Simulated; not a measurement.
Run report: BNH$_{5}$SF, molecular dynamics (part 1 of 4)

The run: molecular dynamics of BNH$_{5}$SF. Method and program: RKS PBE-D4/def2-SVP.

It belongs to a series of runs on one base structure; here: dynamics from the highest image of the converged band. Figures and captions count atoms from 1; the log counts them from 0 in places.

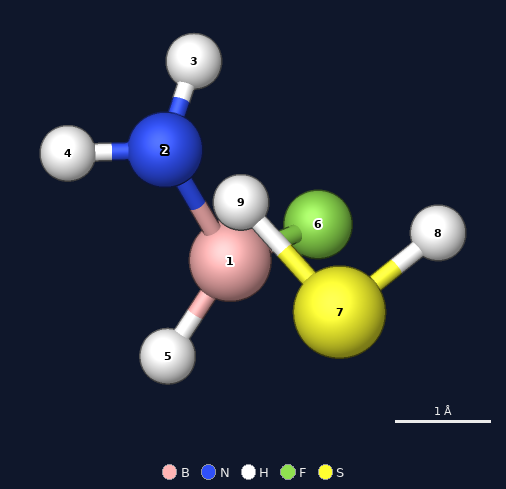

Figure 1. The starting structure (ball-and-stick view, seen at a tilt; atoms are numbered from 1 in the order of the input). Bond lengths as drawn: B–F 1.36 Å, B–H 1.22 Å, B–N 1.53 Å, H–N 1.03 Å and H–S 1.36 to 1.56 Å.

**Input**
```yaml
crystal:
  periodic: [false, false, false]
  atoms:
    - { symbol: B, position_ang: [-0.018438, 0.173305, 0.270026] }
    - { symbol: "N", position_ang: [-0.017137, 0.066824, 1.800219] }
    - { symbol: H, position_ang: [-0.860774, -0.364852, 2.1976] }
    - { symbol: H, position_ang: [0.82317, -0.335037, 2.230261] }
    - { symbol: H, position_ang: [1.052817, 0.059752, -0.29957] }
    - { symbol: F, position_ang: [-1.148744, -0.296552, -0.323494] }
    - { symbol: S, position_ang: [-0.233956, 2.456128, 0.404259] }
    - { symbol: H, position_ang: [-1.595795, 2.406259, 0.433948] }
    - { symbol: H, position_ang: [-0.112943, 1.508376, 1.632551] }
basis:
  gaussian: { orbitals: def2-SVP }
hamiltonian:
  xc: pbe
  dispersion: d4
md:
  timestep: 0.5
  n_steps: 200
  ensemble: nve
  temperature: 100.0
  initial_velocities: maxwell_boltzmann
  seed: 8001
```

Hardware: 2 threads of Arm Neoverse V2, 24 GiB of memory available, shared host.

Command:
```bash
dft run input.yaml --threads 2 --pin off --max-ram 3072MiB --backend cpu --events-out ev --progress --plain --runs-dir out
```

**What the program printed**
```
Engine: dft, aarch64-unknown-linux-gnu
Functional definition: PBE
  parameter kappa = 0.804
  parameter beta = 0.06672455060314922
  exchange = pbe_x(kappa = kappa, mu = beta*pi^2/3)
  correlation = pbe_c(beta = beta)
969 factors; their error is unknown
mean field evaluation 1: about -15777.5196 eV, gradient 5.9e1 eV
mean field evaluation 2: about -15756.9287 eV, gradient 1.1e2 eV
mean field evaluation 4: about -15784.2940 eV, gradient 6.7e0 eV
mean field evaluation 8: about -15784.4263 eV, gradient 1.9e-1 eV
mean field evaluation 16: about -15784.3782 eV, gradient 1.5e-4 eV
mean field -15784.37815639 eV, -580.0651982114 hartree, gradient 3.1e-5 eV, S^2 0.000000; 0 other end points of the search recorded, 0 dependent functions left out
the calculation of the forces begins
reference -15784.37818727 eV, -580.0651993462 hartree; 21, 21 occupied and 64, 64 virtual orbitals, 969 factors
md step     0: t =     0.00 fs  T =   100.0 K  F+E_penalty+E_count = -15784.53299825 eV  E_kin = 0.090482 eV  conserved = -15784.44251625 eV  (28 SCF iters)
these checks for a lower state are left out or cut short: starts, cluster_reference, orbital_swaps, neighbouring_geometries, increment
969 factors; their error is unknown
mean field -15784.37732768 eV, -580.0651677571 hartree, gradient 8.2e-6 eV, S^2 0.000000; 0 other end points of the search recorded, 0 dependent functions left out
the calculation of the forces begins
reference -15784.37735856 eV, -580.0651688917 hartree; 21, 21 occupied and 64, 64 virtual orbitals, 969 factors
md step     1: t =     0.50 fs  T =    99.1 K  F+E_penalty+E_count = -15784.53218340 eV  E_kin = 0.089677 eV  conserved = -15784.44250675 eV  (32 SCF iters)
[... from here on the SCF iterations and repeated set-up lines of each step are left out, up to the last step ...]
md step     2: t =     1.00 fs  T =    96.6 K  F+E_penalty+E_count = -15784.52986084 eV  E_kin = 0.087378 eV  conserved = -15784.44248290 eV  (31 SCF iters)
md step     3: t =     1.50 fs  T =    92.8 K  F+E_penalty+E_count = -15784.52640133 eV  E_kin = 0.083951 eV  conserved = -15784.44244991 eV  (32 SCF iters)
md step     4: t =     2.00 fs  T =    88.3 K  F+E_penalty+E_count = -15784.52232372 eV  E_kin = 0.079910 eV  conserved = -15784.44241422 eV  (31 SCF iters)
md step     5: t =     2.50 fs  T =    83.8 K  F+E_penalty+E_count = -15784.51819041 eV  E_kin = 0.075808 eV  conserved = -15784.44238289 eV  (32 SCF iters)
md step     6: t =     3.00 fs  T =    79.7 K  F+E_penalty+E_count = -15784.51449854 eV  E_kin = 0.072138 eV  conserved = -15784.44236103 eV  (30 SCF iters)
md step     7: t =     3.50 fs  T =    76.5 K  F+E_penalty+E_count = -15784.51159978 eV  E_kin = 0.069249 eV  conserved = -15784.44235074 eV  (30 SCF iters)
md step     8: t =     4.00 fs  T =    74.4 K  F+E_penalty+E_count = -15784.50966770 eV  E_kin = 0.067317 eV  conserved = -15784.44235097 eV  (30 SCF iters)
md step     9: t =     4.50 fs  T =    73.3 K  F+E_penalty+E_count = -15784.50871575 eV  E_kin = 0.066358 eV  conserved = -15784.44235749 eV  (30 SCF iters)
md step    10: t =     5.00 fs  T =    73.3 K  F+E_penalty+E_count = -15784.50865574 eV  E_kin = 0.066290 eV  conserved = -15784.44236581 eV  (31 SCF iters)
md step    11: t =     5.50 fs  T =    74.0 K  F+E_penalty+E_count = -15784.50936880 eV  E_kin = 0.066996 eV  conserved = -15784.44237235 eV  (31 SCF iters)
md step    12: t =     6.00 fs  T =    75.6 K  F+E_penalty+E_count = -15784.51076585 eV  E_kin = 0.068391 eV  conserved = -15784.44237479 eV  (30 SCF iters)
md step    13: t =     6.50 fs  T =    77.9 K  F+E_penalty+E_count = -15784.51282315 eV  E_kin = 0.070450 eV  conserved = -15784.44237294 eV  (30 SCF iters)
md step    14: t =     7.00 fs  T =    80.9 K  F+E_penalty+E_count = -15784.51558664 eV  E_kin = 0.073219 eV  conserved = -15784.44236814 eV  (30 SCF iters)
md step    15: t =     7.50 fs  T =    84.9 K  F+E_penalty+E_count = -15784.51915258 eV  E_kin = 0.076790 eV  conserved = -15784.44236246 eV  (30 SCF iters)
md step    16: t =     8.00 fs  T =    89.8 K  F+E_penalty+E_count = -15784.52363620 eV  E_kin = 0.081279 eV  conserved = -15784.44235757 eV  (30 SCF iters)
md step    17: t =     8.50 fs  T =    95.9 K  F+E_penalty+E_count = -15784.52914175 eV  E_kin = 0.086787 eV  conserved = -15784.44235499 eV  (30 SCF iters)
md step    18: t =     9.00 fs  T =   103.2 K  F+E_penalty+E_count = -15784.53573901 eV  E_kin = 0.093384 eV  conserved = -15784.44235527 eV  (29 SCF iters)
md step    19: t =     9.50 fs  T =   111.7 K  F+E_penalty+E_count = -15784.54345106 eV  E_kin = 0.101092 eV  conserved = -15784.44235895 eV  (31 SCF iters)
md step    20: t =    10.00 fs  T =   121.4 K  F+E_penalty+E_count = -15784.55224745 eV  E_kin = 0.109881 eV  conserved = -15784.44236627 eV  (31 SCF iters)
md step    21: t =    10.50 fs  T =   132.3 K  F+E_penalty+E_count = -15784.56203972 eV  E_kin = 0.119663 eV  conserved = -15784.44237708 eV  (31 SCF iters)
md step    22: t =    11.00 fs  T =   144.0 K  F+E_penalty+E_count = -15784.57267793 eV  E_kin = 0.130286 eV  conserved = -15784.44239197 eV  (31 SCF iters)
md step    23: t =    11.50 fs  T =   156.4 K  F+E_penalty+E_count = -15784.58394599 eV  E_kin = 0.141535 eV  conserved = -15784.44241050 eV  (32 SCF iters)
md step    24: t =    12.00 fs  T =   169.2 K  F+E_penalty+E_count = -15784.59556606 eV  E_kin = 0.153134 eV  conserved = -15784.44243182 eV  (30 SCF iters)
md step    25: t =    12.50 fs  T =   182.1 K  F+E_penalty+E_count = -15784.60721483 eV  E_kin = 0.164761 eV  conserved = -15784.44245392 eV  (29 SCF iters)
md step    26: t =    13.00 fs  T =   194.6 K  F+E_penalty+E_count = -15784.61855636 eV  E_kin = 0.176082 eV  conserved = -15784.44247399 eV  (29 SCF iters)
md step    27: t =    13.50 fs  T =   206.4 K  F+E_penalty+E_count = -15784.62928674 eV  E_kin = 0.186798 eV  conserved = -15784.44248923 eV  (30 SCF iters)
md step    28: t =    14.00 fs  T =   217.4 K  F+E_penalty+E_count = -15784.63917902 eV  E_kin = 0.196681 eV  conserved = -15784.44249753 eV  (31 SCF iters, 3 dispersion substeps)
md step    29: t =    14.50 fs  T =   227.2 K  F+E_penalty+E_count = -15784.64811506 eV  E_kin = 0.205616 eV  conserved = -15784.44249874 eV  (30 SCF iters, 3 dispersion substeps)
md step    30: t =    15.00 fs  T =   236.1 K  F+E_penalty+E_count = -15784.65609070 eV  E_kin = 0.213596 eV  conserved = -15784.44249421 eV  (30 SCF iters, 3 dispersion substeps)
md step    31: t =    15.50 fs  T =   243.9 K  F+E_penalty+E_count = -15784.66319349 eV  E_kin = 0.220707 eV  conserved = -15784.44248682 eV  (29 SCF iters, 3 dispersion substeps)
md step    32: t =    16.00 fs  T =   251.0 K  F+E_penalty+E_count = -15784.66955884 eV  E_kin = 0.227079 eV  conserved = -15784.44247966 eV  (30 SCF iters, 3 dispersion substeps)
md step    33: t =    16.50 fs  T =   257.3 K  F+E_penalty+E_count = -15784.67532171 eV  E_kin = 0.232847 eV  conserved = -15784.44247490 eV  (29 SCF iters, 3 dispersion substeps)
md step    34: t =    17.00 fs  T =   263.2 K  F+E_penalty+E_count = -15784.68058201 eV  E_kin = 0.238109 eV  conserved = -15784.44247309 eV  (29 SCF iters, 3 dispersion substeps)
md step    35: t =    17.50 fs  T =   268.5 K  F+E_penalty+E_count = -15784.68539591 eV  E_kin = 0.242923 eV  conserved = -15784.44247282 eV  (29 SCF iters, 3 dispersion substeps)
md step    36: t =    18.00 fs  T =   273.3 K  F+E_penalty+E_count = -15784.68979576 eV  E_kin = 0.247324 eV  conserved = -15784.44247181 eV  (28 SCF iters, 3 dispersion substeps)
md step    37: t =    18.50 fs  T =   277.8 K  F+E_penalty+E_count = -15784.69382629 eV  E_kin = 0.251359 eV  conserved = -15784.44246727 eV  (28 SCF iters, 3 dispersion substeps)
md step    38: t =    19.00 fs  T =   282.0 K  F+E_penalty+E_count = -15784.69758274 eV  E_kin = 0.255125 eV  conserved = -15784.44245799 eV  (29 SCF iters, 3 dispersion substeps)
md step    39: t =    19.50 fs  T =   286.0 K  F+E_penalty+E_count = -15784.70123014 eV  E_kin = 0.258786 eV  conserved = -15784.44244447 eV  (29 SCF iters, 3 dispersion substeps)
md step    40: t =    20.00 fs  T =   290.2 K  F+E_penalty+E_count = -15784.70499568 eV  E_kin = 0.262567 eV  conserved = -15784.44242893 eV  (29 SCF iters, 3 dispersion substeps)
md step    41: t =    20.50 fs  T =   294.8 K  F+E_penalty+E_count = -15784.70913465 eV  E_kin = 0.266720 eV  conserved = -15784.44241449 eV  (28 SCF iters, 3 dispersion substeps)
md step    42: t =    21.00 fs  T =   300.0 K  F+E_penalty+E_count = -15784.71388235 eV  E_kin = 0.271478 eV  conserved = -15784.44240399 eV  (29 SCF iters, 3 dispersion substeps)
md step    43: t =    21.50 fs  T =   306.2 K  F+E_penalty+E_count = -15784.71941036 eV  E_kin = 0.277012 eV  conserved = -15784.44239884 eV  (29 SCF iters, 3 dispersion substeps)
md step    44: t =    22.00 fs  T =   313.2 K  F+E_penalty+E_count = -15784.72580422 eV  E_kin = 0.283405 eV  conserved = -15784.44239879 eV  (28 SCF iters, 3 dispersion substeps)
md step    45: t =    22.50 fs  T =   321.2 K  F+E_penalty+E_count = -15784.73306924 eV  E_kin = 0.290668 eV  conserved = -15784.44240157 eV  (28 SCF iters, 3 dispersion substeps)
md step    46: t =    23.00 fs  T =   330.2 K  F+E_penalty+E_count = -15784.74116222 eV  E_kin = 0.298757 eV  conserved = -15784.44240489 eV  (28 SCF iters, 3 dispersion substeps)
md step    47: t =    23.50 fs  T =   340.0 K  F+E_penalty+E_count = -15784.75002982 eV  E_kin = 0.307623 eV  conserved = -15784.44240640 eV  (28 SCF iters, 3 dispersion substeps)
md step    48: t =    24.00 fs  T =   350.6 K  F+E_penalty+E_count = -15784.75963951 eV  E_kin = 0.317233 eV  conserved = -15784.44240603 eV  (27 SCF iters, 3 dispersion substeps)
md step    49: t =    24.50 fs  T =   362.0 K  F+E_penalty+E_count = -15784.76998421 eV  E_kin = 0.327579 eV  conserved = -15784.44240515 eV  (28 SCF iters, 3 dispersion substeps)
md step    50: t =    25.00 fs  T =   374.3 K  F+E_penalty+E_count = -15784.78106214 eV  E_kin = 0.338656 eV  conserved = -15784.44240628 eV  (28 SCF iters, 3 dispersion substeps)
md step    51: t =    25.50 fs  T =   387.3 K  F+E_penalty+E_count = -15784.79284074 eV  E_kin = 0.350429 eV  conserved = -15784.44241157 eV  (28 SCF iters, 3 dispersion substeps)
md step    52: t =    26.00 fs  T =   401.0 K  F+E_penalty+E_count = -15784.80522420 eV  E_kin = 0.362802 eV  conserved = -15784.44242184 eV  (28 SCF iters, 3 dispersion substeps)
md step    53: t =    26.50 fs  T =   415.1 K  F+E_penalty+E_count = -15784.81804142 eV  E_kin = 0.375605 eV  conserved = -15784.44243614 eV  (28 SCF iters, 3 dispersion substeps)
md step    54: t =    27.00 fs  T =   429.5 K  F+E_penalty+E_count = -15784.83106178 eV  E_kin = 0.388610 eV  conserved = -15784.44245189 eV  (28 SCF iters, 3 dispersion substeps)
md step    55: t =    27.50 fs  T =   443.8 K  F+E_penalty+E_count = -15784.84403358 eV  E_kin = 0.401567 eV  conserved = -15784.44246631 eV  (28 SCF iters, 3 dispersion substeps)
md step    56: t =    28.00 fs  T =   457.8 K  F+E_penalty+E_count = -15784.85672816 eV  E_kin = 0.414251 eV  conserved = -15784.44247734 eV  (28 SCF iters, 3 dispersion substeps)
md step    57: t =    28.50 fs  T =   471.4 K  F+E_penalty+E_count = -15784.86897250 eV  E_kin = 0.426488 eV  conserved = -15784.44248432 eV  (28 SCF iters, 3 dispersion substeps)
md step    58: t =    29.00 fs  T =   484.3 K  F+E_penalty+E_count = -15784.88065873 eV  E_kin = 0.438170 eV  conserved = -15784.44248825 eV  (28 SCF iters, 3 dispersion substeps)
md step    59: t =    29.50 fs  T =   496.5 K  F+E_penalty+E_count = -15784.89172941 eV  E_kin = 0.449238 eV  conserved = -15784.44249111 eV  (28 SCF iters, 3 dispersion substeps)
md step    60: t =    30.00 fs  T =   508.0 K  F+E_penalty+E_count = -15784.90214802 eV  E_kin = 0.459654 eV  conserved = -15784.44249448 eV  (28 SCF iters, 3 dispersion substeps)
md step    61: t =    30.50 fs  T =   518.7 K  F+E_penalty+E_count = -15784.91187051 eV  E_kin = 0.469371 eV  conserved = -15784.44249953 eV  (28 SCF iters, 3 dispersion substeps)
md step    62: t =    31.00 fs  T =   528.6 K  F+E_penalty+E_count = -15784.92082770 eV  E_kin = 0.478322 eV  conserved = -15784.44250610 eV  (28 SCF iters, 3 dispersion substeps)
md step    63: t =    31.50 fs  T =   537.6 K  F+E_penalty+E_count = -15784.92892669 eV  E_kin = 0.486414 eV  conserved = -15784.44251299 eV  (28 SCF iters, 3 dispersion substeps)
md step    64: t =    32.00 fs  T =   545.5 K  F+E_penalty+E_count = -15784.93606834 eV  E_kin = 0.493550 eV  conserved = -15784.44251857 eV  (28 SCF iters, 3 dispersion substeps)
md step    65: t =    32.50 fs  T =   552.2 K  F+E_penalty+E_count = -15784.94217258 eV  E_kin = 0.499651 eV  conserved = -15784.44252123 eV  (28 SCF iters, 3 dispersion substeps)
md step    66: t =    33.00 fs  T =   557.8 K  F+E_penalty+E_count = -15784.94720223 eV  E_kin = 0.504682 eV  conserved = -15784.44252002 eV  (28 SCF iters, 3 dispersion substeps)
md step    67: t =    33.50 fs  T =   562.2 K  F+E_penalty+E_count = -15784.95117786 eV  E_kin = 0.508663 eV  conserved = -15784.44251481 eV  (28 SCF iters, 3 dispersion substeps)
md step    68: t =    34.00 fs  T =   565.5 K  F+E_penalty+E_count = -15784.95418107 eV  E_kin = 0.511675 eV  conserved = -15784.44250584 eV  (30 SCF iters, 3 dispersion substeps)
md step    69: t =    34.50 fs  T =   567.9 K  F+E_penalty+E_count = -15784.95635011 eV  E_kin = 0.513856 eV  conserved = -15784.44249385 eV  (29 SCF iters, 3 dispersion substeps)
md step    70: t =    35.00 fs  T =   569.6 K  F+E_penalty+E_count = -15784.95787037 eV  E_kin = 0.515391 eV  conserved = -15784.44247903 eV  (28 SCF iters, 3 dispersion substeps)
md step    71: t =    35.50 fs  T =   570.8 K  F+E_penalty+E_count = -15784.95896684 eV  E_kin = 0.516505 eV  conserved = -15784.44246227 eV  (28 SCF iters, 3 dispersion substeps)
md step    72: t =    36.00 fs  T =   571.9 K  F+E_penalty+E_count = -15784.95989453 eV  E_kin = 0.517450 eV  conserved = -15784.44244413 eV  (29 SCF iters, 3 dispersion substeps)
md step    73: t =    36.50 fs  T =   573.0 K  F+E_penalty+E_count = -15784.96092847 eV  E_kin = 0.518503 eV  conserved = -15784.44242574 eV  (28 SCF iters, 3 dispersion substeps)
md step    74: t =    37.00 fs  T =   574.6 K  F+E_penalty+E_count = -15784.96234652 eV  E_kin = 0.519938 eV  conserved = -15784.44240868 eV  (28 SCF iters, 3 dispersion substeps)
md step    75: t =    37.50 fs  T =   576.9 K  F+E_penalty+E_count = -15784.96440475 eV  E_kin = 0.522010 eV  conserved = -15784.44239500 eV  (28 SCF iters, 3 dispersion substeps)
md step    76: t =    38.00 fs  T =   580.1 K  F+E_penalty+E_count = -15784.96730718 eV  E_kin = 0.524921 eV  conserved = -15784.44238656 eV  (28 SCF iters, 3 dispersion substeps)
md step    77: t =    38.50 fs  T =   584.4 K  F+E_penalty+E_count = -15784.97117796 eV  E_kin = 0.528793 eV  conserved = -15784.44238457 eV  (29 SCF iters, 3 dispersion substeps)
md step    78: t =    39.00 fs  T =   589.8 K  F+E_penalty+E_count = -15784.97604414 eV  E_kin = 0.533655 eV  conserved = -15784.44238898 eV  (29 SCF iters, 3 dispersion substeps)
md step    79: t =    39.50 fs  T =   596.2 K  F+E_penalty+E_count = -15784.98183595 eV  E_kin = 0.539437 eV  conserved = -15784.44239868 eV  (27 SCF iters, 3 dispersion substeps)
md step    80: t =    40.00 fs  T =   603.4 K  F+E_penalty+E_count = -15784.98840382 eV  E_kin = 0.545992 eV  conserved = -15784.44241164 eV  (30 SCF iters, 3 dispersion substeps)
md step    81: t =    40.50 fs  T =   611.3 K  F+E_penalty+E_count = -15784.99554770 eV  E_kin = 0.553122 eV  conserved = -15784.44242597 eV  (29 SCF iters, 3 dispersion substeps)
md step    82: t =    41.00 fs  T =   619.6 K  F+E_penalty+E_count = -15785.00304832 eV  E_kin = 0.560608 eV  conserved = -15784.44243991 eV  (29 SCF iters, 3 dispersion substeps)
md step    83: t =    41.50 fs  T =   628.0 K  F+E_penalty+E_count = -15785.01069424 eV  E_kin = 0.568242 eV  conserved = -15784.44245233 eV  (29 SCF iters, 3 dispersion substeps)
md step    84: t =    42.00 fs  T =   636.4 K  F+E_penalty+E_count = -15785.01829951 eV  E_kin = 0.575837 eV  conserved = -15784.44246266 eV  (30 SCF iters, 3 dispersion substeps)
md step    85: t =    42.50 fs  T =   644.6 K  F+E_penalty+E_count = -15785.02571206 eV  E_kin = 0.583241 eV  conserved = -15784.44247092 eV  (28 SCF iters, 3 dispersion substeps)
md step    86: t =    43.00 fs  T =   652.4 K  F+E_penalty+E_count = -15785.03281414 eV  E_kin = 0.590337 eV  conserved = -15784.44247731 eV  (29 SCF iters, 3 dispersion substeps)
md step    87: t =    43.50 fs  T =   659.8 K  F+E_penalty+E_count = -15785.03951773 eV  E_kin = 0.597035 eV  conserved = -15784.44248230 eV  (28 SCF iters, 3 dispersion substeps)
md step    88: t =    44.00 fs  T =   666.7 K  F+E_penalty+E_count = -15785.04575565 eV  E_kin = 0.603269 eV  conserved = -15784.44248642 eV  (28 SCF iters, 3 dispersion substeps)
md step    89: t =    44.50 fs  T =   673.0 K  F+E_penalty+E_count = -15785.05147049 eV  E_kin = 0.608980 eV  conserved = -15784.44249052 eV  (28 SCF iters, 3 dispersion substeps)
md step    90: t =    45.00 fs  T =   678.7 K  F+E_penalty+E_count = -15785.05660195 eV  E_kin = 0.614107 eV  conserved = -15784.44249471 eV  (29 SCF iters, 3 dispersion substeps)
md step    91: t =    45.50 fs  T =   683.7 K  F+E_penalty+E_count = -15785.06107974 eV  E_kin = 0.618581 eV  conserved = -15784.44249916 eV  (29 SCF iters, 3 dispersion substeps)
md step    92: t =    46.00 fs  T =   687.8 K  F+E_penalty+E_count = -15785.06482295 eV  E_kin = 0.622320 eV  conserved = -15784.44250328 eV  (29 SCF iters, 3 dispersion substeps)
md step    93: t =    46.50 fs  T =   691.0 K  F+E_penalty+E_count = -15785.06775087 eV  E_kin = 0.625245 eV  conserved = -15784.44250578 eV  (30 SCF iters, 3 dispersion substeps)
md step    94: t =    47.00 fs  T =   693.3 K  F+E_penalty+E_count = -15785.06980389 eV  E_kin = 0.627298 eV  conserved = -15784.44250542 eV  (28 SCF iters, 3 dispersion substeps)
md step    95: t =    47.50 fs  T =   694.6 K  F+E_penalty+E_count = -15785.07096698 eV  E_kin = 0.628466 eV  conserved = -15784.44250096 eV  (28 SCF iters, 3 dispersion substeps)
md step    96: t =    48.00 fs  T =   694.9 K  F+E_penalty+E_count = -15785.07128848 eV  E_kin = 0.628796 eV  conserved = -15784.44249224 eV  (28 SCF iters, 3 dispersion substeps)
md step    97: t =    48.50 fs  T =   694.5 K  F+E_penalty+E_count = -15785.07088317 eV  E_kin = 0.628403 eV  conserved = -15784.44248053 eV  (30 SCF iters, 3 dispersion substeps)
md step    98: t =    49.00 fs  T =   693.4 K  F+E_penalty+E_count = -15785.06991488 eV  E_kin = 0.627447 eV  conserved = -15784.44246812 eV  (28 SCF iters, 3 dispersion substeps)
md step    99: t =    49.50 fs  T =   692.0 K  F+E_penalty+E_count = -15785.06856128 eV  E_kin = 0.626103 eV  conserved = -15784.44245791 eV  (28 SCF iters, 3 dispersion substeps)
md step   100: t =    50.00 fs  T =   690.2 K  F+E_penalty+E_count = -15785.06697025 eV  E_kin = 0.624518 eV  conserved = -15784.44245268 eV  (28 SCF iters, 3 dispersion substeps)
md step   101: t =    50.50 fs  T =   688.3 K  F+E_penalty+E_count = -15785.06522103 eV  E_kin = 0.622768 eV  conserved = -15784.44245308 eV  (29 SCF iters, 3 dispersion substeps)
```

Cost: the PBE-D4/def2-SVP dynamics run behind this (9 atoms in its input) took 3.6 min of wall time on 2 threads of Arm Neoverse V2. The machine was shared, and the program was a development build.
